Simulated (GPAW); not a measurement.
**Core level calculation of AlBH$_{4}$O (part 1 of 2)**

The run: core level calculation of AlBH$_{4}$O. Method and program: DELTA-SCF (RPBE)/real-space grid, scalar-relativistic datasets (GPAW 26.7.0).

The geometry comes from this level: GFN2-xTB. Figures and captions count atoms from 1; the log counts them from 0 in places.

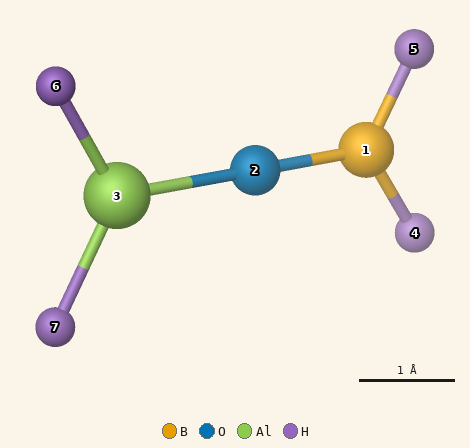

The structure (ball-and-stick view, seen at a tilt; atoms are numbered from 1 in the order of the input). Sticks mark near contacts.

**Input file (AlBH4O_xps.py)**
```python
from ase import Atoms
from gpaw import GPAW, setup_paths
from gpaw.atom.configurations import parameters
from gpaw.atom.generator import Generator

system = Atoms("BOAlHHHH",
    positions=[[ -1.239790,   0.460500,  -0.755050],
               [ -0.151010,   0.055000,  -0.092790],
               [  1.203290,  -0.447170,   0.732080],
               [ -1.722060,  -0.243360,  -1.565440],
               [ -1.702020,   1.516540,  -0.519180],
               [  1.819640,   0.486770,   1.781480],
               [  1.791950,  -1.828280,   0.418900]])
system.center(vacuum=4.5)

calc = GPAW(mode="fd",
            h=0.18,
            maxiter=100,
            legacy_gpaw=True,
            xc="RPBE",
            symmetry="off",
            poissonsolver={"name": "fast"},
            txt="-")
system.calc = calc
e0 = system.get_potential_energy() + calc.get_reference_energy()

Generator("O", xcname="RPBE", scalarrel=True, corehole=(1, 0, 1.0), nofiles=True, txt=None).run(name="ch1s", **parameters["O"])
setup_paths.insert(0, ".")
calc = GPAW(mode="fd",
            xc="RPBE",
            h=0.18,
            spinpol=True,
            maxiter=100,
            symmetry="off",
            poissonsolver={"name": "fast"},
            legacy_gpaw=True,
            setups={1: "ch1s"},
            txt="-")
system.calc = calc
e1 = system.get_potential_energy() + calc.get_reference_energy()
be = e1 - e0
print(f"O 1s binding energy = {be:.2f} eV")
```

Launch command:
```bash
python AlBH4O_xps.py > AlBH4O_xps.log
```

**Output**
```
___ ___ ___ _ _ _
 |   |   |_  | | | |
 | | | | | . | | | |
 |__ |  _|___|_____|  26.7.0
 |___|_|

units:  Angstrom and eV
cores:  1
OpenMP: False

Versions:
  Python: 3.12.14
  ASE:    3.29.0
  Numpy:  2.5.5
  Scipy:  1.18.1
  Libxc:  7.0.0

        _gpaw.cpython-312-aarch64-linux-gnu.so

Input parameters:
  h: 0.18
  maxiter: 100
  mode: fd
  poissonsolver: {name: fast}
  symmetry: off
  xc: RPBE

System changes: positions, numbers, cell, pbc, initial_charges, initial_magmoms

Initialize ...

species:
  B:
    name:    Boron
    Z:       5.0
    valence: 3
    core:    2
    charge:  0.0  # [|e|]
    file:    B.RPBE.gz
    compensation charges:
      type: gauss
      rc: 0.20  # [Å]
      lmax: 2
    cutoffs:
      filter: 1.14  # [Å]
      core: 1.38  # [Å]
    projectors
    | kind |    occ | energy [eV] | rcut [Å] |
    |------|--------|-------------|----------|
    |   2s |  2.000 |      -9.489 |    0.635 |
    |   2p |  1.000 |      -3.587 |    0.635 |
    |    s |        |      17.723 |    0.635 |
    |    p |        |      23.625 |    0.635 |
    |    d |        |       0.000 |    0.635 |

    Using partial waves for B as LCAO basis

  O:
    name:    Oxygen
    Z:       8.0
    valence: 6
    core:    2
    charge:  0.0  # [|e|]
    file:    O.RPBE.gz
    compensation charges:
      type: gauss
      rc: 0.21  # [Å]
      lmax: 2
    cutoffs:
      filter: 1.17  # [Å]
      core: 0.83  # [Å]
    projectors
    | kind |    occ | energy [eV] | rcut [Å] |
    |------|--------|-------------|----------|
    |   2s |  2.000 |     -24.041 |    0.688 |
    |   2p |  4.000 |      -8.984 |    0.598 |
    |    s |        |       3.170 |    0.688 |
    |    p |        |      18.228 |    0.598 |
    |    d |        |       0.000 |    0.619 |

    Using partial waves for O as LCAO basis

  Al:
    name:    Aluminium
    Z:       13.0
    valence: 3
    core:    10
    charge:  0.0  # [|e|]
    file:    Al.RPBE.gz
    compensation charges:
      type: gauss
      rc: 0.34  # [Å]
      lmax: 2
    cutoffs:
      filter: 1.91  # [Å]
      core: 2.36  # [Å]
    projectors
    | kind |    occ | energy [eV] | rcut [Å] |
    |------|--------|-------------|----------|
    |   3s |  2.000 |      -7.732 |    1.085 |
    |   3p |  1.000 |      -2.717 |    1.085 |
    |    s |        |      19.479 |    1.085 |
    |    p |        |      24.495 |    1.085 |
    |    d |        |       0.000 |    1.085 |

    Using partial waves for Al as LCAO basis

  H:
    name:    Hydrogen
    Z:       1.0
    valence: 1
    core:    0
    charge:  0.0  # [|e|]
    file:    H.RPBE.gz
    compensation charges:
      type: gauss
      rc: 0.15  # [Å]
      lmax: 2
    cutoffs:
      filter: 0.85  # [Å]
      core: 0.53  # [Å]
    projectors
    | kind |    occ | energy [eV] | rcut [Å] |
    |------|--------|-------------|----------|
    |   1s |  1.000 |      -6.572 |    0.476 |
    |    s |        |      20.639 |    0.476 |
    |    p |        |       0.000 |    0.476 |

    Using partial waves for H as LCAO basis

Reference energy: -9371.255730  # eV

Spin-paired calculation

Convergence criteria:
 Maximum [total energy] change in last 3 cyles: 0.0005 eV / valence electron
 Maximum integral of absolute [dens]ity change: 0.0001 electrons / valence electron
 Maximum integral of absolute [eigenst]ate change: 4e-08 eV^2 / valence electron
 Maximum number of scf [iter]ations: 100
 (Square brackets indicate name in SCF output, whereas a 'c' in
 the SCF output indicates the quantity has converged.)

Symmetries present (total): 1

  ( 1  0  0)
  ( 0  1  0)
  ( 0  0  1)

1 k-point (Gamma)
1 k-point in the irreducible part of the Brillouin zone
       k-points in crystal coordinates                weights
   0:     0.00000000    0.00000000    0.00000000          1/1

Wave functions: Uniform real-space grid
  Kinetic energy operator: 6*3+1=19 point O(h^6) finite-difference Laplacian
  ScaLapack parameters: grid=1x1, blocksize=None
  Wavefunction extrapolation:
    Improved wavefunction reuse through dual PAW basis

Occupation numbers: # Zero width

Eigensolver
   Davidson(niter=2)

Densities:
  Coarse grid: 68*68*68 grid
  Fine grid: 136*136*136 grid
  Total Charge: 0.000000

Density mixing:
  Method: separate
  Backend: msr1
  Linear mixing parameter: 0.05
  old densities: 10
  Width of damping distribution: 1.1
  Damping of long wavelength oscillations: 1  # (no daming)

Hamiltonian:
  XC and Coulomb potentials evaluated on a 136*136*136 grid
  Using the RPBE Exchange-Correlation functional
  Interpolation: tri-quintic (5. degree polynomial)
  Poisson solver: FastPoissonSolver using
    Stencil: 6*3+1=19 point O(h^6) finite-difference Laplacian
    FFT axes: []
    FST axes: [np.int64(0), np.int64(1), np.int64(2)]

XC parameters: RPBE with 2 nearest neighbor stencil

Memory estimate:
  Process memory now: 368.07 MiB
  Calculator: 230.67 MiB
    Density: 113.82 MiB
      Arrays: 60.90 MiB
      Localized functions: 7.02 MiB
      Mixer: 45.89 MiB
    Hamiltonian: 40.36 MiB
      Arrays: 39.84 MiB
      XC: 0.00 MiB
      Poisson: 0.00 MiB
      vbar: 0.52 MiB
    Wavefunctions: 76.49 MiB
      Arrays psit_nG: 32.12 MiB
      Eigensolver: 43.61 MiB
      Projections: 0.01 MiB
      Projectors: 0.75 MiB

Total number of cores used: 1

Number of atoms: 7
Number of atomic orbitals: 16
Number of bands in calculation: 14
Number of valence electrons: 16
Bands to converge: occupied

... initialized

Initializing position-dependent things.

Density initialized from atomic densities
Creating initial wave functions:
  14 bands from LCAO basis set

         .------------------------------.
        /|                              |
       / |                              |
      /  |                              |
     /   |                              |
    /    |                              |
   /     |                              |
  /      |                              |
 *       |                              |
 |       |               H              |
 |       |                              |
 |       |       H     Al               |
 |       |        B O   H               |
 |       |                              |
 |       |      H                       |
 |       .------------------------------.
 |      /                              /
 |     /                              /
 |    /                              /
 |   /                              /
 |  /                              /
 | /                              /
 |/                              /
 *------------------------------*

Atomic positions and initial magnetic moments

Positions:
   0 B      4.982270    6.788780    5.310390    ( 0.0000,  0.0000,  0.0000)
   1 O      6.071050    6.383280    5.972650    ( 0.0000,  0.0000,  0.0000)
   2 Al     7.425350    5.881110    6.797520    ( 0.0000,  0.0000,  0.0000)
   3 H      4.500000    6.084920    4.500000    ( 0.0000,  0.0000,  0.0000)
   4 H      4.520040    7.844820    5.546260    ( 0.0000,  0.0000,  0.0000)
   5 H      8.041700    6.815050    7.846920    ( 0.0000,  0.0000,  0.0000)
   6 H      8.014010    4.500000    6.484340    ( 0.0000,  0.0000,  0.0000)

Unit cell:
           periodic     x           y           z      points  spacing
  1. axis:    no    12.541700    0.000000    0.000000    68     0.1844
  2. axis:    no     0.000000   12.344820    0.000000    68     0.1815
  3. axis:    no     0.000000    0.000000   12.346920    68     0.1816

  Lengths:  12.541700  12.344820  12.346920
  Angles:   90.000000  90.000000  90.000000

Effective grid spacing dv^(1/3) = 0.1825

iter:   1 00:00:02   -34.601190
iter:   2 00:00:03   -34.049086   +0.29  -0.54
iter:   3 00:00:04   -30.808077   +0.68  -0.56
iter:   4 00:00:05   -30.763753   +0.01  -1.16
iter:   5 00:00:06   -30.768851   -0.31  -1.47
iter:   6 00:00:07   -30.769574c  -1.22  -1.97
iter:   7 00:00:08   -30.770504c  -1.77  -2.41
iter:   8 00:00:10   -30.770689c  -2.23  -2.74
iter:   9 00:00:11   -30.770758c  -2.67  -3.15
iter:  10 00:00:12   -30.770769c  -3.12  -3.31
iter:  11 00:00:13   -30.770781c  -3.52  -3.87
iter:  12 00:00:14   -30.770786c  -3.89  -3.98
iter:  13 00:00:15   -30.770788c  -4.20  -4.13c
iter:  14 00:00:16   -30.770789c  -4.59  -4.20c
iter:  15 00:00:17   -30.770789c  -4.94  -4.37c
iter:  16 00:00:19   -30.770790c  -5.15  -5.01c
iter:  17 00:00:20   -30.770789c  -5.54  -4.93c
iter:  18 00:00:21   -30.770789c  -5.89  -4.93c
iter:  19 00:00:22   -30.770789c  -6.13  -4.85c
iter:  20 00:00:23   -30.770789c  -6.53  -4.96c
iter:  21 00:00:24   -30.770789c  -7.07  -5.41c
iter:  22 00:00:25   -30.770789c  -7.37  -5.95c
iter:  23 00:00:26   -30.770789c  -7.72c -6.37c

Converged after 23 iterations.

Dipole moment: (0.163219, -0.060382, 0.098386) |e|*Ang

Energy contributions relative to reference atoms: (reference = -9371.255730)

Kinetic:        +43.078509
Potential:      -43.524515
External:        +0.000000
XC:             -30.835541
Entropy (-ST):   +0.000000
Local:           +0.510757
SIC:             +0.000000
--------------------------
Free energy:    -30.770789
Extrapolated:   -30.770789

 Band  Eigenvalues  Occupancy
    0    -24.80265    2.00000
    1    -13.61538    2.00000
    2    -10.45007    2.00000
    3     -9.88967    2.00000
    4     -9.26694    2.00000
    5     -9.24208    2.00000
    6     -7.59456    2.00000
    7     -6.30439    2.00000
    8     -2.20706    0.00000
    9     -1.28392    0.00000
   10     -0.64887    0.00000
   11      0.18174    0.00000
   12      0.41602    0.00000
   13      0.62535    0.00000

Fermi level: -4.25573

Gap: 4.097 eV
Transition (v -> c):
  (s=0, k=0, n=7, [0.00, 0.00, 0.00]) -> (s=0, k=0, n=8, [0.00, 0.00, 0.00])
No difference between direct/indirect transitions

  ___ ___ ___ _ _ _
 |   |   |_  | | | |
 | | | | | . | | | |
 |__ |  _|___|_____|  26.7.0
 |___|_|

units:  Angstrom and eV
cores:  1
OpenMP: False

Versions:
  Python: 3.12.14
  ASE:    3.29.0
  Numpy:  2.5.5
  Scipy:  1.18.1
  Libxc:  7.0.0

        _gpaw.cpython-312-aarch64-linux-gnu.so

Input parameters:
  h: 0.18
  maxiter: 100
  mode: fd
  poissonsolver: {name: fast}
  setups: {1: ch1s}
  spinpol: True
  symmetry: off
  xc: RPBE

Timing:                              incl.     excl.
```

Run time: the GPAW run behind this (7 atoms in its input) took 74 s on one thread of Arm Neoverse V2. The host was shared, so the time is rough.
